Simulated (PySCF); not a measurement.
## Run report: P$_{2}$H$_{3}$ (charge −1), NMR shielding calculation

- system: P$_{2}$H$_{3}$, charge −1, SMILES [PH-]P
- method: GIAO PBE0/def2-TZVPP NMR shielding, non-relativistic, gas phase (PySCF 2.14.0)

The geometry comes from this level: GFN2-xTB. Figures and captions count atoms from 1; the log counts them from 0 in places.

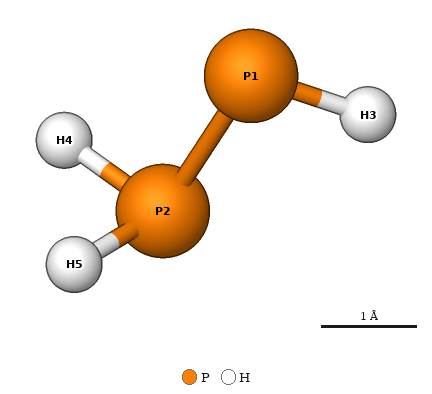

Figure 1. The structure (ball-and-stick view, seen at a tilt; atoms are numbered from 1 in the order of the input). Bond lengths as drawn: H–P 1.37 to 1.40 Å and P–P 2.09 Å.

**The input**
```
{"job": {"kind": "nmr", "xc": "PBE0", "basis": "def2-TZVPP", "pop": true}, "charge": -1, "multiplicity": 1}
P      1.149953    -0.329190     0.666500
P     -0.505193     0.194077    -0.491270
H      1.967419    -0.196078    -0.424367
H     -1.161338     1.108674     0.341803
H     -1.442218    -0.774631    -0.109850
```

The first line tells a small driver script what to run in PySCF; the rest is the geometry in Å.

Run as:
```bash
OMP_NUM_THREADS=1 python <driver script> task.json out
```

**The program's output**
```
coarse grid: 5112 points
cycle   1  E = -684.2266586797  dE =  1.308e-02  |g| = 3.188e-01  |ddm| = 1.682e+00
cycle   2  E = -684.2285172463  dE = -1.859e-03  |g| = 3.580e-01  |ddm| = 1.247e+00
cycle   3  E = -684.2725942518  dE = -4.408e-02  |g| = 3.690e-02  |ddm| = 5.566e-01
cycle   4  E = -684.2728033550  dE = -2.091e-04  |g| = 1.542e-02  |ddm| = 4.737e-02
cycle   5  E = -684.2728678262  dE = -6.447e-05  |g| = 5.348e-03  |ddm| = 2.239e-02
cycle   6  E = -684.2728762602  dE = -8.434e-06  |g| = 1.176e-03  |ddm| = 6.177e-03
final grid: 39968 points
cycle   7  E = -684.2724402119  dE = -1.441e-05  |g| = 3.867e-03  |ddm| = 2.244e-02
cycle   8  E = -684.2724407756  dE = -5.637e-07  |g| = 2.843e-03  |ddm| = 6.835e-03
cycle   9  E = -684.2724423647  dE = -1.589e-06  |g| = 4.688e-04  |ddm| = 3.814e-03
cycle  10  E = -684.2724424323  dE = -6.754e-08  |g| = 5.518e-05  |ddm| = 5.719e-04
cycle  11  E = -684.2724424329  dE = -5.726e-10  |g| = 3.539e-05  |ddm| = 9.092e-05
cycle  12  E = -684.2724424332  dE = -3.673e-10  |g| = 4.887e-06  |ddm| = 3.785e-05
```

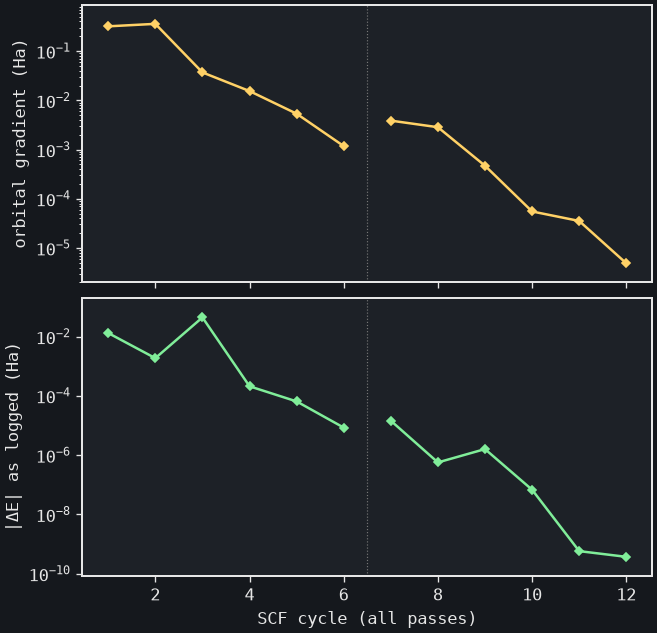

Figure 2. Convergence of the self-consistent field: orbital gradient and size of the energy change against the SCF cycle. The dotted line marks the change from a coarse to the final integration grid. The first 6 cycles use a coarse grid, the final grid takes over at cycle 7, and the field converges after 12 cycles in all.

```
converged SCF energy = -684.2724424332

GIAO shielding tensors (ppm)
atom      isotropic    diamagn.    paramagn.     s11        s22        s33       span
  0 P      679.547     968.186    -288.639    576.327    623.392    838.921    262.594
  1 P      497.745     965.642    -467.896    270.667    590.913    631.656    360.990
  2 H       33.477      33.382       0.095     25.749     32.630     42.053     16.304
  3 H       28.217      30.921      -2.705     20.759     27.569     36.321     15.562
  4 H       28.205      30.913      -2.708     20.727     27.541     36.348     15.621
```

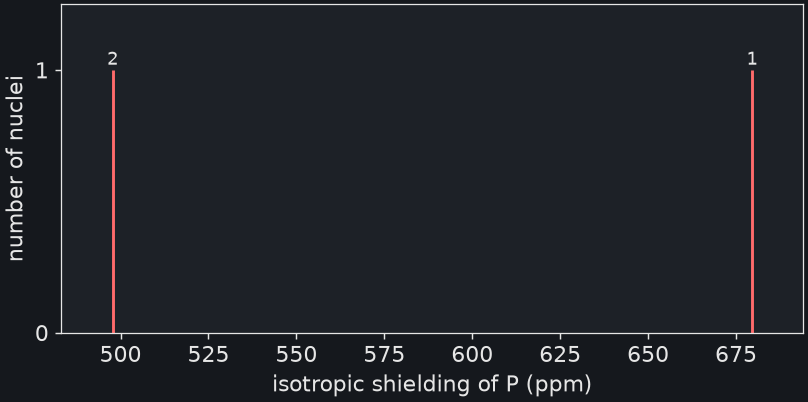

Figure 3. Isotropic shieldings of the phosphorus nuclei in this fixed geometry, labelled by atom number; shielding grows to the right, so chemical shift grows to the left. The least shielded is P2 (497.7 ppm), the most shielded P1 (679.5 ppm).

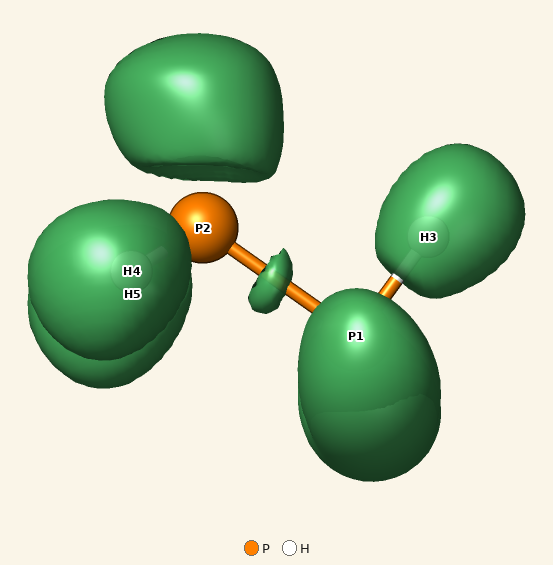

Figure 4. Isosurface of the ELF at 0.85 (green), seen from the side. Only the valence region is drawn (cores and ρ < 0.01 e/Å³ removed). Along the contacts the grid gives the following. P–H (1.37 Å): the ELF climbs to about 1 towards the hydrogen, as it does in any bond to H.

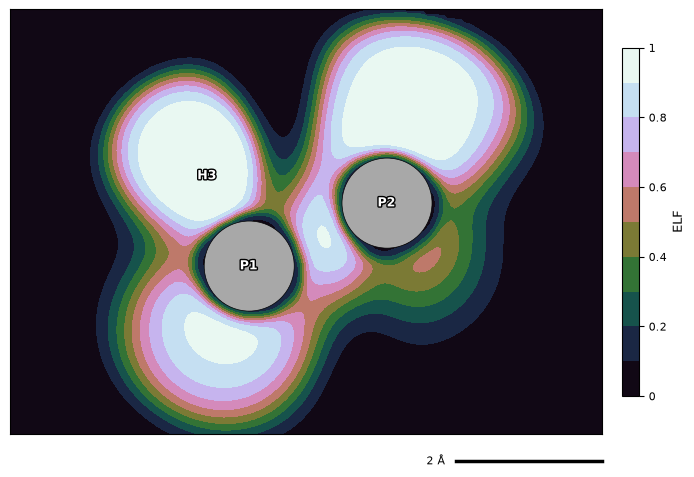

Figure 5. ELF on the plane of atoms P2, P1 and H3. Grey discs, where drawn, cover atomic cores. The plane passes through P and H nuclei. P–H (1.37 Å): the ELF climbs to about 1 towards the hydrogen.

**Summary**

```csv
quantity,value
outcome,converged
total energy,−684.272442 hartree
HOMO,0.49 eV
LUMO,5.77 eV
"isotropic shielding, P",497.7 to 679.5 ppm
"isotropic shielding, H",28.2 to 33.5 ppm
hardware,"1 CPU thread, shared host"
wall time,15 s
peak memory,0.43 GiB
```

Settings noted for this run: PBE0/def2-TZVPP. The highest filled orbital lies above zero: either the extra electron isn't bound at this level, or the self-interaction error of the functional lifts the level.
